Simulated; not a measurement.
**P (puckered monolayer): G0W0 under other settings**

A base run on P (puckered monolayer), then changed inputs.

Program: an electronic-structure code. Level of theory: G0W0 on PBEsol, plane waves, PAW. Results are calculated unless marked as measured.

In doubt: GW ran without a cut-off Coulomb interaction for the vacuum (step 4), so the values of those runs are not to be relied on.

## Step 1: The structure

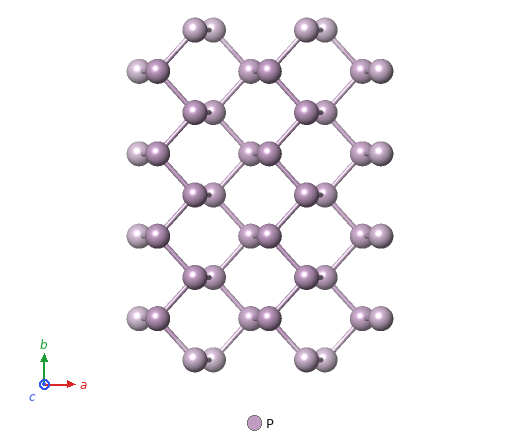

The cell as given, from above (phosphorus pink). 2×3×1 cells are drawn. Some periodic images of atoms are drawn too.

The cell holds 4 atoms: 4 P. Its edges and angles: a = 4.444 Å, b = 3.283 Å, c = 27.400 Å, α = 90.0°, β = 90.0°, γ = 90.0°. Vacuum lies along c.

The structure was relaxed with PBEsol. The runs that relaxed it are not among those shown. The default PAW set here is soft_2. Its files were made with PBE. The Coulomb interaction is cut off across the vacuum.

## Step 2: The base run: 4×4×1 mesh, 486 empty bands, screening to 66 eV

Now the one-shot GW correction: screening in the RPA, then the self-energy of the levels asked for.

input.yaml

```yaml
crystal:
  lattice:
    - [4.44437393, 0.0, 0.0]
    - [0.0, 3.2826980345, 0.0]
    - [0.0, 0.0, 27.4]
  atoms:
    - { symbol: P, position: [0.0828742293, 0.0, 0.538556083] }
    - { symbol: P, position: [0.4171257707, 0.5, 0.538556083] }
    - { symbol: P, position: [0.5828742293, 0.5, 0.461443917] }
    - { symbol: P, position: [0.9171257707, 0.0, 0.461443917] }
  periodic: [true, true, false]
kpoints:
  mp_grid: { grid: [4, 4, 1] }
hamiltonian:
  xc: pbesol
scf:
  occupations: { method: fixed }
gw:
  n_empty_bands: 486
  ecut_chi: 66.0
  qp_bands: [v2, c2]
  qp_kpoints: band_edges
  screening: { model: contour_deformation }
```

Started as:

```bash
dft run input.yaml --threads 2 --pin off --max-ram 92160MiB --backend cuda --events-out ev --progress --plain --runs-dir out --devices 1 --max-vram 13GiB  # rebuilt from the run's record
```

Numbers of over 12 decimals in the logs are rounded to 6 here.

What it wrote:

```text
GPUs: using 1 of 1 available (devices: 1).
Engine: dft, x86_64-unknown-linux-gnu
Pseudopotentials: kind: paw
Pseudopotential: P, paw, valence charge 5, recommended cutoff 420 eV (normal), P.paw
Functional definition: PBEsol
  exchange = pbesol_x
  correlation = pbesol_c
device memory: the entry about to start is reckoned to put 1.2 GiB on a device that reports 59.9 GiB free (of which the cap on the GPU budget leaves the run 13.0 GiB)
GPU FFT provider: cuFFT
GPU libraries: cuBLAS 13.8.2, cuFFT 12.4.0, cuSOLVER 12.3.4
Crystal: 4 atoms, lattice volume = 399.753 Å³
Basis set: ecut = 420 eV, 7855 PW (Γ)
Bands: 14, of which v1, the nominal top of the filled ones, is band 10 counted from 1 (9 counted from 0)
Symmetry: 8 space group operations
Space group: Pmna (ITA 53), of the structure as read, at distance tolerance 7.4e-5 Å
k-points: 9 of 16
Non-local potential: P, projectors of the file, l = 0: 2, l = 1: 2, l = 2: 2
PAW form: soft (Blöchl's): semilocal exchange-correlation on the pseudo side does not see the compensation charge
PAW frozen core: P, regenerated for the run's functional, and the local potential with it (the file was generated under x = pbe(κ = 0.804, μ = 0.219515), c = pbe(β = 0.066725))
PAW one-centre angular grid: P, 110 points (default); XC on 64 Gauss nodes
Initial density: superposition of atomic densities (neutral atoms: chi_scale 0, normalization atom), corrected by the library's trained network
Initial wavefunctions: pseudopotential atomic-orbital guess
GPU buffer pool allocated for 138240 grid points (all kernels)
GPU transforms: local potential and band sums: pruned to the plane-wave sphere, on 30×24×192
Functional: x = pbesol(κ = 0.804, μ = 0.123457), c = pbesol(β = 0.046)
SCF iter   1: F=—  HF=-2959.840883 eV  |F-HF|=—  |Δ(HF+E_count)|=         —  Δρ=1.35e-3  dr2=9.74e-3  ethr=1.77e-3  ⟨swp⟩=7.4  Hψ=947  notcnv=0  defer=17
preconditioner: auto → Resta (q_TF=auto, 1.656 Å⁻¹)  ε∞=1.9  [insulator: Δε(μ)=0.696 eV  Ē_g=8.812 eV  n_scr=28 (ndim 8)  ℏωp=8.3 eV  f_vac=0.757  ε∞_Penn≈1.9  vacuum switching on, ρ_ref=5.6e-3 e/Å³]
SCF iter   2: F=—  HF=-2959.839849 eV  |F-HF|=—  |Δ(HF+E_count)|=   1.03e-3  Δρ=5.88e-4  dr2=1.37e-3  ethr=4.87e-5  ⟨swp⟩=3.7  Hψ=403  notcnv=0  defer=18
SCF iter   3: F=—  HF=-2959.840024 eV  |F-HF|=—  |Δ(HF+E_count)|=   1.76e-4  Δρ=1.23e-4  dr2=5.06e-5  ethr=6.83e-6  ⟨swp⟩=2.9  Hψ=276  notcnv=0  defer=18
SCF iter   4: F=—  HF=-2959.840071 eV  |F-HF|=—  |Δ(HF+E_count)|=   4.66e-5  Δρ=2.79e-5  dr2=5.49e-6  ethr=2.53e-7  ⟨swp⟩=3.0  Hψ=263  notcnv=0  defer=18
SCF iter   5: F=—  HF=-2959.840073 eV  |F-HF|=—  |Δ(HF+E_count)|=   2.11e-6  Δρ=9.34e-6  dr2=4.41e-7  ethr=2.75e-8  ⟨swp⟩=3.2  Hψ=287  notcnv=0  defer=18
[...]
--- Per-component energies (eV) ---
  E_band       = -223.570500
  E_kinetic    = 280.448060
  E_local      = -13821.263184  (includes V_loc(G=0)·N_el)
  E_nonlocal   = 136.525981
  E_hartree    = 6726.325535
  E_xc         = -242.976218
  E_vxc        = -241.324997  (∫ρ·V_xc dr)
  E_paw        = -2216.511876  (= ΣΔE_a)
  E_vpaw       = -30.613909  (= ΣTr[D̂ρ^β])
  E_aug_tail   = 0.000012  (compensation charges beyond the density's cutoff)
  E_ewald      = 6177.427232
  E_core_change = 0.184384  (= ΣΔE_core)
  E_smearing   = -0.000000  (= −TS)
  E_closure    = -0.000000  (closes the sum)
  Σ components = -2959.840073   (vs F -2959.840073, Δ=0.00e0)
--- Band table (eV; the first three rows and the last of 9) ---
  k-point 0: bands = [... 6 lower, -8.4095, -6.8451, -6.6883, -4.9398, -4.2341, -3.4579, -2.2534, -1.4928]
  k-point 1: bands = [... 6 lower, -9.0733, -7.9396, -6.6477, -5.3933, -3.7816, -3.5203, -1.7397, -1.3479]
  k-point 2: bands = [... 6 lower, -7.6967, -7.6967, -6.9976, -6.9976, -3.7414, -3.7414, -3.0641, -3.0641]
  k-point 8: bands = [... 6 lower, -9.8364, -9.8364, -6.2275, -6.2275, -2.5890, -2.5890, -0.7612, -0.7612]
--- G₀W₀: contour deformation, 7 samples at zero and on the imaginary axis and 1 off it, 16 q-points, 486 empty bands' worth ---
  eigenvalues of the whole cell's RPA ε∞ on this k-mesh (on a slab, of 1 + 4πα/V) = 1.1588, 3.6045, 9.1869; static W/v taken at q = 0 is 0.409122
  gw.qp_kpoints: band_edges: 5 of 9 stored k-points solved, in 1 pass; an edge of the gap read off the rows below is read off those points alone
    valence top: of the k-points left out ik 3 came nearest to being solved in a further pass, in band 10 (counted from 1, as in the quasiparticle table): it holds the edge there only if its correction is more favourable than any solved in that band by at least 0.571 eV; those differ by 0.098 eV
    conduction bottom: of the k-points left out ik 5 came nearest to being solved in a further pass, in band 11 (counted from 1, as in the quasiparticle table): it holds the edge there only if its correction is more favourable than any solved in that band by at least 0.977 eV; those differ by 0.142 eV
    ik  band        ε_KS         Σx   Σc(E_QP)       V_xc       Z   E_QP_lin       E_QP  E_QP is
     0     9     -6.6883   -17.1955     1.9264   -15.0570  0.6532    -6.9071    -6.9004  root
     0    10     -4.9398   -15.1108     1.1955   -13.6794  0.6573    -5.1842    -5.1756  root
     0    11     -4.2341    -7.6667    -3.3530   -11.3717  0.6703    -3.8591    -3.8821  root
     0    12     -3.4579    -7.7809    -4.2601   -12.5180  0.6631    -2.9255    -2.9809  root
     1     9     -6.6477   -15.2683     2.0270   -12.9146  0.6407    -6.9933    -6.9745  root
     1    10     -5.3933   -15.6413     1.4333   -13.9673  0.6521    -5.6428    -5.6339  root
     1    11     -3.7816    -8.1157    -3.8314   -12.3847  0.6660    -3.3017    -3.3440  root
     1    12     -3.5203    -7.6047    -3.6656   -11.6537  0.6657    -3.1080    -3.1370  root
[...]
8     9     -6.2275   -15.4766     1.9296   -13.2332  0.6425    -6.5588    -6.5413  root
     8    10     -6.2275   -15.4766     1.9296   -13.2332  0.6425    -6.5588    -6.5413  root
     8    11     -2.5890    -7.3930    -4.0752   -11.8954  0.6585    -2.1228    -2.1617  root
     8    12     -2.5890    -7.3930    -4.0752   -11.8954  0.6585    -2.1228    -2.1617  root
[key lines of the parts left out:]
SCF converged after 6 iterations
Free energy (F): -2959.840073 eV
Fermi energy:    -4.939781 eV
```

It took 12 s on 1 × NVIDIA H100 80GB HBM3 (shared by 6 runs) with 2 threads of AMD EPYC 7R13 (Zen 3), shared host; peak memory 2 GiB.

This step gave:

| Property | Result |
| --- | --- |
| bands summed | 496 |
| plane waves in the screening matrix | 485 |
| q-points in the mesh | 16 |
| G0W0 gap on the mesh | 1.294 eV |
| k of the valence top | 0, 0, 0 |
| k of the conduction bottom | 0, 0, 0 |
| starting gap on the mesh | 0.7056 eV |
| Z at the valence top | 0.6573 |
| Z at the conduction bottom | 0.6703 |
| least direct G0W0 gap on the computed points | 1.294 eV |

The gap on the mesh goes from 0.71 eV to 1.29 eV, a correction of +0.59 eV. Between the two edge states, bare exchange in place of the xc potential would open the gap by 5.14 eV, and correlation takes back 4.55 eV.

## Step 3: Variant: taller cell

The cell differs from the one that the last finished run ended in (c 27.400 → 39.400 Å).

input.yaml

```yaml
crystal:
  lattice:
    - [4.44437393, 0.0, 0.0]
    - [0.0, 3.2826980345, 0.0]
    - [0.0, 0.0, 39.4]
  atoms:
    - { symbol: P, position: [0.0828742293, 0.0, 0.5268131136] }
    - { symbol: P, position: [0.4171257707, 0.5, 0.5268131136] }
    - { symbol: P, position: [0.5828742293, 0.5, 0.4731868864] }
    - { symbol: P, position: [0.9171257707, 0.0, 0.4731868864] }
  periodic: [true, true, false]
kpoints:
  mp_grid: { grid: [4, 4, 1] }
hamiltonian:
  xc: pbesol
scf:
  occupations: { method: fixed }
gw:
  n_empty_bands: 699
  ecut_chi: 66.0
  qp_bands: [v2, c2]
  qp_kpoints: band_edges
  screening: { model: contour_deformation }
```

What it wrote:

```text
GPUs: using 1 of 1 available (devices: 1).
[...]
GPU FFT provider: cuFFT
GPU libraries: cuBLAS 13.8.2, cuFFT 12.4.0, cuSOLVER 12.3.4
Crystal: 4 atoms, lattice volume = 574.828 Å³
Basis set: ecut = 420 eV, 11335 PW (Γ)
Bands: 14, of which v1, the nominal top of the filled ones, is band 10 counted from 1 (9 counted from 0)
[... 1 set-up line as in the run before ...]
[...]
k-points: 9 of 16
[...]
GPU buffer pool allocated for 194400 grid points (all kernels)
[...]
SCF iter   1: F=—  HF=-2959.840744 eV  |F-HF|=—  |Δ(HF+E_count)|=         —  Δρ=1.12e-3  dr2=9.66e-3  ethr=1.77e-3  ⟨swp⟩=7.7  Hψ=966  notcnv=0  defer=17
[...]
SCF iter   6: F=-2959.840053 eV  HF=-2959.840053 eV  |F-HF|=2.17e-8  |Δ(HF+E_count)|=   2.28e-7  Δρ=2.18e-6  dr2=2.95e-8  ethr=5.00e-10  ⟨swp⟩=11.4  Hψ=758  notcnv=0
SCF 1 converged in 6 iterations: F = -2959.840053 eV  dr2 = 2.95e-8
[...]
NSCF: frozen V_eff on 9 k-points, pencils in batches of 32, up to order 56
[...]
NSCF: frozen V_eff on 9 k-points
G₀W₀ screening: q 1/9
[... further progress lines ...]
SCF converged after 6 iterations
Free energy (F): -2959.840053 eV
[...]
Internal energy: -2959.840053 eV  (E = F + TS)
E sigma→0 (E₀):  -2959.840053 eV
Fermi energy:    -4.939793 eV
[...]
--- Band table (eV; the first three rows and the last of 9) ---
  k-point 0: bands = [... 6 lower, -8.4095, -6.8451, -6.6883, -4.9398, -4.2342, -3.4579, -2.2534, -1.4928]
  k-point 1: bands = [... 6 lower, -9.0733, -7.9396, -6.6477, -5.3933, -3.7816, -3.5203, -1.7397, -1.3479]
  k-point 2: bands = [... 6 lower, -7.6967, -7.6967, -6.9976, -6.9976, -3.7414, -3.7414, -3.0641, -3.0641]
  k-point 8: bands = [... 6 lower, -9.8364, -9.8364, -6.2275, -6.2275, -2.5890, -2.5890, -0.7612, -0.7612]
[...]
bands read: the sum over 709 bands ends inside a degenerate multiplet in 5 slots, whose members it reads at an even weight; the widest, k=2: bands 709 to 710 (counted from 1) at 1/2 each
[...]
0     9     -6.6883   -17.1955     1.9248   -15.0570  0.6532    -6.9088    -6.9019  root
     0    10     -4.9398   -15.1108     1.1942   -13.6794  0.6573    -5.1857    -5.1770  root
     0    11     -4.2342    -7.6667    -3.3540   -11.3717  0.6702    -3.8602    -3.8831  root
     0    12     -3.4579    -7.7809    -4.2616   -12.5180  0.6631    -2.9275    -2.9824  root
     1     9     -6.6477   -15.2683     2.0259   -12.9146  0.6406    -6.9946    -6.9756  root
     1    10     -5.3933   -15.6413     1.4321   -13.9673  0.6520    -5.6441    -5.6352  root
     1    11     -3.7816    -8.1157    -3.8330   -12.3847  0.6659    -3.3038    -3.3457  root
     1    12     -3.5203    -7.6047    -3.6667   -11.6537  0.6656    -3.1093    -3.1381  root
[...]
8     9     -6.2275   -15.4766     1.9286   -13.2332  0.6424    -6.5601    -6.5424  root
     8    10     -6.2275   -15.4766     1.9286   -13.2332  0.6424    -6.5601    -6.5424  root
     8    11     -2.5890    -7.3929    -4.0766   -11.8954  0.6586    -2.1246    -2.1632  root
     8    12     -2.5890    -7.3929    -4.0766   -11.8954  0.6586    -2.1246    -2.1632  root
```

Run time: 48 s. Hardware: 1 × NVIDIA H100 80GB HBM3 (shared by 6 runs) with 2 threads; peak memory 3.1 GiB; 76 s of CPU time.

The G0W0 gap on the mesh is 1.294 eV.

Against the base:

```
        setting  base  variant
    empty bands   486      699
cell height (Å)  27.4     39.4
```

```
                                    quantity  variant   base
                    starting gap on the mesh    0.706  0.706
                        G0W0 gap on the mesh    1.294  1.294
least direct G0W0 gap on the computed points    1.294  1.294
                        Z at the valence top    0.657  0.657
                  Z at the conduction bottom    0.670  0.670
```

## Step 4: Variant: repeated sheets, Coulomb interaction not cut

The cell differs from the one that the last finished run ended in (c 39.400 → 26.100 Å).

input.yaml

```yaml
crystal:
  lattice:
    - [4.44437393, 0.0, 0.0]
    - [0.0, 3.2826980345, 0.0]
    - [0.0, 0.0, 26.1]
  atoms:
    - { symbol: P, position: [0.0828742293, 0.0, 0.540476501] }
    - { symbol: P, position: [0.4171257707, 0.5, 0.540476501] }
    - { symbol: P, position: [0.5828742293, 0.5, 0.459523499] }
    - { symbol: P, position: [0.9171257707, 0.0, 0.459523499] }
  periodic: [true, true, true]
kpoints:
  mp_grid: { grid: [4, 4, 1] }
hamiltonian:
  xc: pbesol
scf:
  occupations: { method: fixed }
gw:
  n_empty_bands: 463
  ecut_chi: 66.0
  qp_bands: [v2, c2]
  qp_kpoints: band_edges
  screening: { model: contour_deformation }
```

What it wrote:

```text
GPUs: using 1 of 1 available (devices: 1).
[...]
GPU FFT provider: cuFFT
GPU libraries: cuBLAS 13.8.2, cuFFT 12.4.0, cuSOLVER 12.3.4
Crystal: 4 atoms, lattice volume = 380.787 Å³
Basis set: ecut = 420 eV, 7495 PW (Γ)
Bands: 14, of which v1, the nominal top of the filled ones, is band 10 counted from 1 (9 counted from 0)
[... 1 set-up line as in the run before ...]
[...]
k-points: 9 of 16
[...]
GPU buffer pool allocated for 129600 grid points (all kernels)
[...]
SCF iter   1: F=—  HF=-2959.840109 eV  |F-HF|=—  |Δ(HF+E_count)|=         —  Δρ=1.38e-3  dr2=9.62e-3  ethr=1.77e-3  ⟨swp⟩=6.4  Hψ=863  notcnv=0  defer=16
[...]
SCF iter   6: F=-2959.840050 eV  HF=-2959.840050 eV  |F-HF|=1.74e-8  |Δ(HF+E_count)|=   1.37e-8  Δρ=1.57e-6  dr2=8.53e-9  ethr=5.00e-10  ⟨swp⟩=7.2  Hψ=790  notcnv=0
SCF 1 converged in 6 iterations: F = -2959.840050 eV  dr2 = 8.53e-9
[...]
G₀W₀ screening: q 1/9
[... further progress lines ...]
SCF converged after 6 iterations
Free energy (F): -2959.840050 eV
[...]
Internal energy: -2959.840050 eV  (E = F + TS)
E sigma→0 (E₀):  -2959.840050 eV
Fermi energy:    -2.537075 eV
[...]
--- Band table (eV; the first three rows and the last of 9) ---
  k-point 0: bands = [... 6 lower, -6.0068, -4.4424, -4.2856, -2.5371, -1.8315, -1.0552, 0.1493, 0.9099]
  k-point 1: bands = [... 6 lower, -6.6706, -5.5369, -4.2450, -2.9905, -1.3789, -1.1176, 0.6629, 1.0548]
  k-point 2: bands = [... 6 lower, -5.2940, -5.2940, -4.5949, -4.5949, -1.3387, -1.3387, -0.6615, -0.6615]
  k-point 8: bands = [... 6 lower, -7.4337, -7.4337, -3.8248, -3.8248, -0.1863, -0.1863, 1.6415, 1.6415]
[...]
0     9     -4.2856   -17.2100     1.9669   -15.0570  0.6572    -4.4763    -4.4716  root
     0    10     -2.5371   -15.1447     1.2442   -13.6794  0.6613    -2.7650    -2.7583  root
     0    11     -1.8315    -7.6288    -3.3907   -11.3717  0.6743    -1.4582    -1.4793  root
     0    12     -1.0552    -7.7781    -4.2740   -12.5180  0.6672    -0.5421    -0.5893  root
     1     9     -4.2450   -15.2979     2.0703   -12.9146  0.6445    -4.5737    -4.5580  root
     1    10     -2.9905   -15.6786     1.4832   -13.9673  0.6560    -3.2259    -3.2187  root
     1    11     -1.3789    -8.1111    -3.8486   -12.3847  0.6701    -0.9184    -0.9540  root
     1    12     -1.1176    -7.5675    -3.7022   -11.6536  0.6696    -0.7070    -0.7337  root
[...]
8     9     -3.8248   -15.5129     1.9767   -13.2332  0.6462    -4.1426    -4.1278  root
     8    10     -3.8248   -15.5129     1.9767   -13.2332  0.6462    -4.1426    -4.1278  root
     8    11     -0.1863    -7.3653    -4.1047   -11.8954  0.6626     0.2743     0.2391  root
     8    12     -0.1863    -7.3653    -4.1047   -11.8954  0.6626     0.2743     0.2391  root
```

It took 27 s on 1 × NVIDIA H100 80GB HBM3 (shared by 6 runs) with 2 threads; peak memory 2 GiB; 37 s of CPU time.

Against the base:

```
        setting               base  variant
    empty bands                486      463
cell height (Å)               27.4     26.1
Coulomb cut-off  across the vacuum     none
```

```
                                    quantity  variant   base
                    starting gap on the mesh    0.706  0.706
                        G0W0 gap on the mesh    1.279  1.294
least direct G0W0 gap on the computed points    1.279  1.294
                        Z at the valence top    0.661  0.657
                  Z at the conduction bottom    0.674  0.670
```

## Step 5: Summary of results

| Property | Result |
| --- | --- |
| base | 1.29 eV, 12 s |
| taller cell | 1.29 eV, 48 s |
| repeated sheets, Coulomb interaction not cut | 1.28 eV, 27 s |

In words: Taller cell: the gap moves by +0.0004 eV and the time by a factor of 3.9. The variant differs from the base in empty bands and cell height together, so the change can't be laid to one of them. Repeated sheets, Coulomb interaction not cut: the gap moves by −0.01 eV and the time by a factor of 2.2; such settings are too crude to quote. The variant differs from the base in empty bands, cell height and Coulomb cut-off together, so the change can't be laid to one of them. All runs here use a coarse mesh and modest cutoffs; they test settings and are not final values. The mesh in the plane is coarse for a sheet; gap and any exciton binding can still move on denser ones.

[Paths, hosts, dates, memory and timing lines, banners, echoed tables and standing remarks are left out of the program output.]

[Logs are printed without paths, hosts, clocks, repeated set-up lines and the standing remarks that a program may print on its own settings, such as how far it seeks lower states.]

[Runs of the session that timed out or met a known fault of the program may be left out.]

[Cells called generated may have been cut or substituted from an entry of the Crystallography Open Database or the Materials Project.]

[Hosts, paths, dates, database ids (printed as entryN), source tags and the programs' standing remarks are cut or masked in the printed files.]
